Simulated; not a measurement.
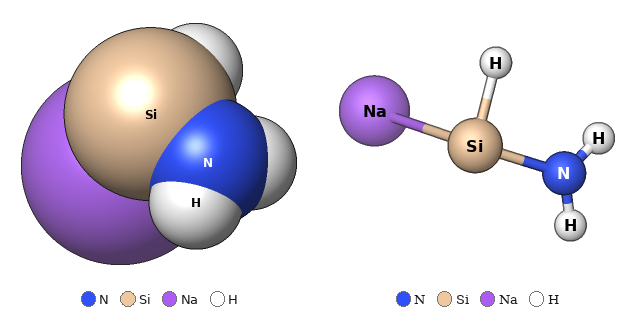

Simulated data, not a measurement (program: the program).

Two views of one molecule.

State: charge −1, singlet.

What does the picture show?

It has 6 atoms: 3 hydrogen, 1 nitrogen, 1 sodium and 1 silicon (H3NNaSi(-)). This geometry has C1 symmetry. Coordination, clear cases only: 1 Si trigonal pyramidal.

Run time: the run behind this (6 atoms in its input) took 49 s of wall time on 2 threads of Intel Xeon Platinum 8259CL. The host was shared, and the program was a development build.
